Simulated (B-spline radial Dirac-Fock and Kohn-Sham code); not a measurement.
Ra²⁺, configuration [Rn]. The calculation used independent-particle rates on relativistic LDA orbitals of the hole state (multipoles to L = 3), energies from Dirac–Fock ΔSCF (a B-spline radial atomic code). Widths ruled by Coster–Kronig decay come out up to twice the measured ones in this model.

Predict the main features of the following plot. X-ray emission lines that fill an N1 (4s) hole, broadened by a Gaussian of 21 eV full width.

The strongest line is N1-N3 at 330.4 eV with 46.9 % of the photons, then N1-O2 at 1.0163 keV (33 %), N1-O3 at 1.0553 keV (9.5 %), N1-P2 at 1.1989 keV (6.3 %), N1-P3 at 1.2051 keV (2.2 %). The hole has a width of 13.8 eV and a fluorescence yield of 3.25 × 10⁻⁴.

The computed plot:

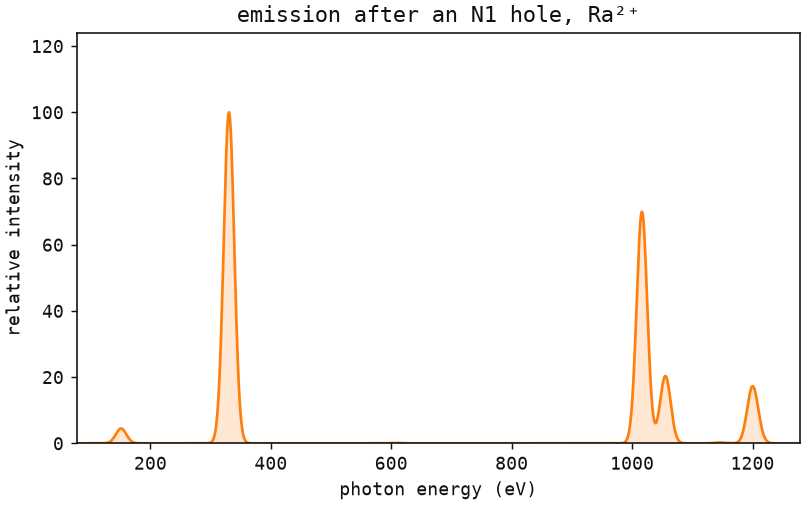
